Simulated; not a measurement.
**AlGaN₂: single-point calculation**

AlGaN₂ (4 atoms in the cell), computed with independent-particle optics of PBE bands, plane waves, PAW, no spin polarisation.

The structure was built on a prototype by a generator; it need not be a known phase. The geometry comes from this level: r2SCAN. It belongs to a series of runs on one base structure; here: scissors to the HSE06 direct gap.

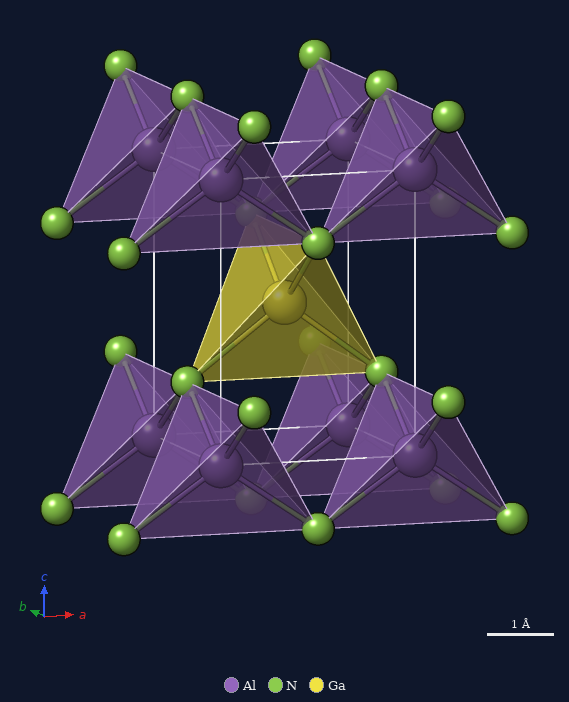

Figure 1. The input geometry (polyhedral view of the cell of the calculation, seen slightly off an axis; polyhedra are completed across the faces of the cell). An atom can appear more than once, as a periodic image.

Input:
```yaml
crystal:
  lattice:
    - [3.1384692145, 0.0, 0.0]
    - [0.0, 3.1384692145, 0.0]
    - [0.0, 0.0, 4.42272072]
  atoms:
    - { symbol: Al, position: [0.0, 0.0, 0.0] }
    - { symbol: "N", position: [0.0, 0.5, 0.2390927587] }
    - { symbol: Ga, position: [0.5, 0.5, 0.5] }
    - { symbol: "N", position: [0.5, 0.0, 0.7609072413] }
kpoints:
  mp_grid: { grid: [6, 6, 4] }
hamiltonian:
  xc: pbe
scf:
  occupations: { method: fixed }
output:
  optics:
    e_range: [0, 16]
    de: 0.05
    sigma: 0.1
    bands: { spectra_wanted_up_to: 16 }
    scissors: 1.325
```

Machine: 4 threads of Arm Neoverse V2, 24 GiB of memory available, shared host.

Launched with:
```bash
dft run input.yaml --threads 4 --pin off --max-ram 3686MiB --backend cpu --events-out ev --progress --plain --runs-dir out
```

The program's output:
```
Engine: dft, aarch64-unknown-linux-gnu
Pseudopotentials: kind: paw
Pseudopotential: Al, paw, valence charge 3, recommended cutoff 420 eV (normal), Al.paw
Pseudopotential: N, paw, valence charge 5, recommended cutoff 420 eV (normal), N.paw
Pseudopotential: Ga, paw, valence charge 13, recommended cutoff 420 eV (normal), Ga.paw
Functional definition: PBE
  parameter kappa = 0.804
  parameter beta = 0.06672455060314922
  exchange = pbe_x(kappa = kappa, mu = beta*pi^2/3)
  correlation = pbe_c(beta = beta)
Crystal: 4 atoms, lattice volume = 43.564 Å³
Basis set: ecut = 420 eV, 855 PW (Γ)
Bands: 17, of which v1, the nominal top of the filled ones, is band 13 counted from 1 (12 counted from 0)
Symmetry: 8 space group operations
Space group: P-4m2 (ITA 115), of the structure as read, at distance tolerance 3.5e-5 Å
k-points: 30 of 144 (time reversal used)
Non-local potential: Al, projectors of the file, l = 0: 2, l = 1: 2, l = 2: 1
Non-local potential: N, projectors of the file, l = 0: 2, l = 1: 2, l = 2: 1
Non-local potential: Ga, projectors of the file, l = 0: 2, l = 1: 2, l = 2: 3, l = 3: 1
PAW form: soft (Blöchl's): semilocal exchange-correlation on the pseudo side does not see the compensation charge
PAW one-centre angular grid: Al, 110 points (default); XC on 64 Gauss nodes
PAW one-centre angular grid: N, 110 points (default); XC on 64 Gauss nodes
PAW one-centre angular grid: Ga, 590 points (default); XC on 64 Gauss nodes
Initial density: superposition of atomic densities (neutral atoms: chi_scale 0, normalization atom), corrected by the library's trained network
Initial wavefunctions: pseudopotential atomic-orbital guess
Functional: x = pbe(κ = 0.804, μ = 0.2195149727645171), c = pbe(β = 0.06672455060314922)
SCF iter   1: F=—  HF=-5092.087254 eV  |F-HF|=—  |Δ(HF+E_count)|=         —  Δρ=1.05e-3  dr2=3.86e-4  ethr=1.77e-3  ⟨swp⟩=4.7  Hψ=2194  notcnv=0  defer=42
preconditioner: auto → none  [insulator: Δε(μ)=2.849 eV  Ē_g=15.675 eV  n_scr=14 (ndim 8)  ℏωp=28.7 eV  f_vac=0.000  ε∞_Penn≈4.3]
SCF iter   2: F=—  HF=-5092.087651 eV  |F-HF|=—  |Δ(HF+E_count)|=   3.97e-4  Δρ=5.31e-4  dr2=4.97e-5  ethr=1.48e-6  ⟨swp⟩=2.0  Hψ=1198  notcnv=0  defer=60
SCF iter   3: F=—  HF=-5092.087707 eV  |F-HF|=—  |Δ(HF+E_count)|=   5.54e-5  Δρ=2.10e-4  dr2=5.92e-6  ethr=1.91e-7  ⟨swp⟩=2.0  Hψ=840  notcnv=0  defer=20
SCF iter   4: F=—  HF=-5092.087726 eV  |F-HF|=—  |Δ(HF+E_count)|=   1.97e-5  Δρ=5.67e-5  dr2=4.86e-7  ethr=2.28e-8  ⟨swp⟩=2.0  Hψ=896  notcnv=0  defer=1
SCF iter   5: F=—  HF=-5092.087730 eV  |F-HF|=—  |Δ(HF+E_count)|=   3.55e-6  Δρ=2.38e-5  dr2=1.02e-7  ethr=1.87e-9  ⟨swp⟩=2.0  Hψ=900  notcnv=0
SCF iter   6: F=—  HF=-5092.087730 eV  |F-HF|=—  |Δ(HF+E_count)|=   1.74e-7  Δρ=8.99e-6  dr2=2.51e-8  ethr=3.93e-10  ⟨swp⟩=2.2  Hψ=867  notcnv=0
SCF iter   7: F=—  HF=-5092.087730 eV  |F-HF|=—  |Δ(HF+E_count)|=   6.50e-9  Δρ=1.29e-6  dr2=3.18e-10  ethr=9.64e-11  ⟨swp⟩=2.2  Hψ=725  notcnv=0
SCF iter   8: F=—  HF=-5092.087730 eV  |F-HF|=—  |Δ(HF+E_count)|=  3.78e-10  Δρ=2.83e-7  dr2=1.33e-11  ethr=1.22e-12  ⟨swp⟩=2.0  Hψ=900  notcnv=0
SCF iter   9: F=-5092.087730 eV  HF=-5092.087730 eV  |F-HF|=9.09e-13  |Δ(HF+E_count)|=  1.82e-11  Δρ=3.62e-8  dr2=2.14e-13  ethr=1.00e-12  ⟨swp⟩=3.1  Hψ=1590  notcnv=0
SCF 1 converged in 9 iterations: F = -5092.087730 eV  dr2 = 2.14e-13
  greatest PAW one-centre occupation: 0.995 electrons in one spin orbital (limit 2), on the Ga atom at site 2 (counted from 0), in its partial waves of l = 2
NSCF: frozen V_eff on 30 k-points
Optics k sum: 0 of 30 k-points
Optics k sum: 2 of 30 k-points
Optics k sum: 3 of 30 k-points
Optics k sum: 5 of 30 k-points
Optics k sum: 6 of 30 k-points
Optics k sum: 8 of 30 k-points
Optics k sum: 9 of 30 k-points
Optics k sum: 11 of 30 k-points
Optics k sum: 12 of 30 k-points
Optics k sum: 14 of 30 k-points
Optics k sum: 15 of 30 k-points
Optics k sum: 17 of 30 k-points
Optics k sum: 18 of 30 k-points
Optics k sum: 20 of 30 k-points
Optics k sum: 21 of 30 k-points
Optics k sum: 23 of 30 k-points
Optics k sum: 24 of 30 k-points
Optics k sum: 26 of 30 k-points
Optics k sum: 27 of 30 k-points
Optics k sum: 29 of 30 k-points
Optics k sum: 30 of 30 k-points
Optics k sum: 0 of 30 k-points
Optics k sum: 2 of 30 k-points
Optics k sum: 3 of 30 k-points
Optics k sum: 5 of 30 k-points
Optics k sum: 6 of 30 k-points
Optics k sum: 8 of 30 k-points
Optics k sum: 9 of 30 k-points
Optics k sum: 11 of 30 k-points
Optics k sum: 12 of 30 k-points
Optics k sum: 14 of 30 k-points
Optics k sum: 15 of 30 k-points
Optics k sum: 17 of 30 k-points
Optics k sum: 18 of 30 k-points
Optics k sum: 20 of 30 k-points
Optics k sum: 21 of 30 k-points
Optics k sum: 23 of 30 k-points
Optics k sum: 24 of 30 k-points
Optics k sum: 26 of 30 k-points
Optics k sum: 27 of 30 k-points
Optics k sum: 29 of 30 k-points
Optics k sum: 30 of 30 k-points
output.optics: what the bands over the 30 summed would add to eps1, eps2 and the energy-loss function is held between a lower and an upper bound (7 Lanczos steps). eps1, eps2 and their loss function (loss_summed_bands) are given on every row as the summed bands alone make them. Along an axis, on a row where the two bounds hold the loss function to about 1 % of the greater of itself and 0.5 % of |1/eps|, its cell (loss_completed) is given, with the completed eps1 and eps2 that it is formed of (a cell that is left empty reads nan in the table and null in the record). The two bounds hold it so along every axis on all 321 rows up to 16.000 eV. The run works to bound the rows up to 16.000 eV and no higher ones: a peak of the loss function over that energy may be left empty with no warning. To have the run work for it, set output.optics.bands.spectra_wanted_up_to to a higher energy. perfect_screening_sum, loss_f_sum_n_eff and, beside carriers, perfect_screening_limit are those of loss_summed_bands: over the bounded function the two sums would run over rows that are not all bounded, and lack what the bands left out lay past the top of the energy grid. Bounded is said of the bands left out alone, which are those that the basis at basis.ecutwfc holds: it says nothing of that cutoff, of the k-point mesh, of what the sum inside its cells errs by (eps2_relative_error), of the factors of all_electron_strengths, nor of how far the SCF is converged. The bands left out are taken at the k-points, and what their mean over the points' cells stands off that by is in neither bound: the run's estimate of it, which the test of a row counts in, is 0.06 % of |eps| at the most among the values given; where the mean stood off by over 0.5 % the points' spread read 0.1 to 3 times that
SCF converged after 9 iterations
Free energy (F): -5092.087730 eV
Harris-Foulkes:  -5092.087730 eV  (|F-HF|=9.09e-13)
Internal energy: -5092.087730 eV  (E = F + TS)
E sigma→0 (E₀):  -5092.087730 eV
Fermi energy:    8.442530 eV
--- Per-component energies (eV) ---
  E_band       = 2.342029
  E_kinetic    = 406.847641
  E_local      = -2466.746861  (includes V_loc(G=0)·N_el)
  E_nonlocal   = 529.881087
  E_hartree    = 1117.566029
  E_xc         = -230.736455
  E_vxc        = -242.239463  (∫ρ·V_xc dr)
  E_paw        = -2715.480739  (= ΣΔE_a)
  E_vpaw       = -460.532552  (= ΣTr[D̂ρ^β])
  E_aug_tail   = 0.000125  (compensation charges beyond the density's cutoff)
  E_ewald      = -1733.418557
  E_smearing   = -0.000000  (= −TS)
  E_closure    = -0.000000  (closes the sum)
  Σ components = -5092.087730   (vs F -5092.087730, Δ=0.00e0)
--- Band table (eV; the first three rows and the last of 30) ---
  k-point 0: bands = ["-7.0685", "-5.6544", "-4.5750", "-4.5750", "-4.5278", "-4.3734", "-3.2637", "2.9103", "6.1202", "6.1202", "8.2172", "8.4425", "8.4425", "11.2936", "12.0272", "16.0997", "19.7464"]
  k-point 1: bands = ["-6.8124", "-5.7349", "-4.5787", "-4.5787", "-4.5194", "-4.3732", "-3.7519", "3.5921", "6.3862", "6.3862", "7.1196", "8.0633", "8.0633", "12.3690", "12.8966", "16.3987", "18.6859"]
  k-point 2: bands = ["-6.3513", "-5.9976", "-4.5823", "-4.5823", "-4.4882", "-4.3732", "-4.2442", "4.5988", "5.8980", "6.8827", "6.8827", "7.4578", "7.4578", "13.6984", "13.8354", "16.4428", "17.7273"]
  k-point 29: bands = ["-5.6544", "-5.6544", "-4.5748", "-4.4152", "-4.3932", "-2.9978", "-2.9978", "3.2602", "4.0788", "4.4972", "5.1937", "5.2309", "5.2309", "14.6377", "14.6377", "17.3207", "19.3603"]
```

File optics_head.txt:
```
# E[eV]	eps2_xx	eps2_yy	eps2_zz	eps2_xy	eps2_xz	eps2_yz	eps1_xx	eps1_yy	eps1_zz	eps1_xy	eps1_xz	eps1_yz	loss_summed_bands_xx	loss_summed_bands_yy	loss_summed_bands_zz	eps1_completed_xx	eps1_completed_yy	eps1_completed_zz	eps2_completed_xx	eps2_completed_yy	eps2_completed_zz	loss_completed_xx	loss_co
# format = dft-optics/6
# eps_inf(xx yy zz) = 4.685300 4.685300 4.710730
# eps_inf_bands = all
# eps_inf_summed_bands(xx yy zz) = 4.584180 4.584180 4.609637
# eps_inf_completed(xx yy zz) = 4.685300 4.685300 4.710730
# k_sum = mesh_cells
# eps2_relative_error = 0.0009
# eps_inf_relative_error = 0.0042
# f_sum_n_eff(xx yy zz) = 12.788712 12.788712 12.768830 of n_electrons = 26.000000
# f_sum_n_eff_momentum_only(xx yy zz) = 13.076361 13.076361 13.032837
# loss_f_sum_n_eff(xx yy zz) = 14.362780 14.362780 14.349648
# perfect_screening_sum(xx yy zz) = 0.781858 0.781858 0.783063
# perfect_screening_sum_on_rows(xx yy zz) = 0.781858 0.781858 0.783063
# the maxima of the summed bands' own loss function (the loss_summed_bands columns) are measured between the rows too: peak_sampling_summed_bands says what part of their heights the rows count for, and missed_extrema_summed_bands lists those of which they count for under four fifths, the half width
# peak_sampling_summed_bands_xx(least_part_sampled least_sampled_at_ev n_extrema n_missed) = 9.984821e-1 13.286599012563324 8 0
# peak_sampling_summed_bands_yy(least_part_sampled least_sampled_at_ev n_extrema n_missed) = 9.984821e-1 13.286599012563322 8 0
# peak_sampling_summed_bands_zz(least_part_sampled least_sampled_at_ev n_extrema n_missed) = 9.892161e-1 9.919147698165984 7 0
# peak_sampling_completed and missed_extrema_completed say the same of the loss function that is bounded in the bands left out (the loss_completed columns), of its maxima between two points that are bounded alone
# peak_sampling_completed_xx(least_part_sampled least_sampled_at_ev n_extrema n_missed) = 9.981629e-1 13.2852550312625 8 0
# peak_sampling_completed_yy(least_part_sampled least_sampled_at_ev n_extrema n_missed) = 9.981629e-1 13.285255031262498 8 0
# peak_sampling_completed_zz(least_part_sampled least_sampled_at_ev n_extrema n_missed) = 9.934643e-1 9.914993367328748 6 0
# n_bands = 30
# n_bands_set_by = photon_energy
# the loss_summed_bands columns' heights are not shown to be converged in n_bands (drawn for output.optics.bands)
# valid_up_to_ev = 24.574627
# least_direct_gap_ev = 2.851023e0 at k(fractional) = 0.000000 0.000000 0.000000, k_point = 0, channel = 0, bands = 12 13 (counted from 0)
# evaluated_top_ev = 43.100000
# all_electron_strengths = true
# band_completion = completed
# the eps1, eps2 and loss_summed_bands columns, and eps_inf_summed_bands or eps1_interband_at_0, are the summed bands' own on every row. eps_inf is eps_inf_completed where that is given along all three axes. loss_summed_bands is the loss function of that eps1 and eps2 (beside carriers the total's).
# response = whole
# tolerance = 0.01
# method = lanczos_chains
# lanczos_steps = 7
# chains_run = together
# ended_by = wanted_rows_settled
# boundable_up_to_ev = 24.574627
# wanted_up_to_ev = 16.000000
# the run works to bound the rows up to wanted_up_to_ev and no higher ones, so that a peak of the completed columns over that energy may read nan with no warning: a higher spectra_wanted_up_to under output.optics.bands (a deck at auto types it in the place of auto) has the run work for it too
# change_inside_cells = 0.0006 (estimated)
# the bands left out are taken at the k-points, and what their mean over the points' cells stands off that by is in neither bound: this much, as a part of |eps| at the most among the values given, which the test of a row counts in (under method = linear_solves it holds an estimate of how far a sum a
# bound_at_0(xx yy zz) = bounded bounded bounded
# rows_by_bound_xx(bounded bounds_too_wide limited_by_band_error limited_by_mesh_spread above_boundable_range not_finite) = 321 0 0 0 0 0
# rows_by_bound_yy(bounded bounds_too_wide limited_by_band_error limited_by_mesh_spread above_boundable_range not_finite) = 321 0 0 0 0 0
# rows_by_bound_zz(bounded bounds_too_wide limited_by_band_error limited_by_mesh_spread above_boundable_range not_finite) = 321 0 0 0 0 0
# bounded_ranges_ev_xx = 0.000000-16.000000
# bounded_ranges_ev_yy = 0.000000-16.000000
# bounded_ranges_ev_zz = 0.000000-16.000000
```

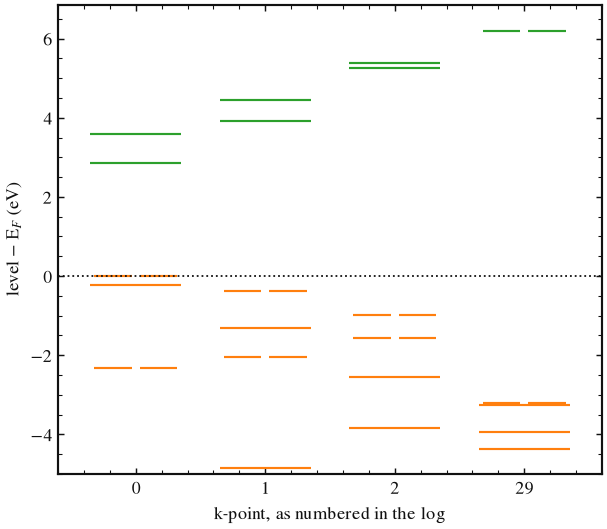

Figure 2. Kohn–Sham levels near the Fermi level (dotted) at the few k-points that the log prints; levels within 0.02 eV of each other stand side by side. Among these points the highest filled and lowest empty levels are 2.85 eV apart, which is the gap on the mesh.

Summary:

- outcome: converged
- space group (tolerance 0.01 Å): P-4m2 (115)
- electrons treated: 26
- free energy: −5092.0877 eV
- Fermi energy: 8.443 eV
- gap on the k-point mesh: 2.85 eV
- wall time: 6.8 s (CPU time 25 s)
- peak memory: 0.58 GiB
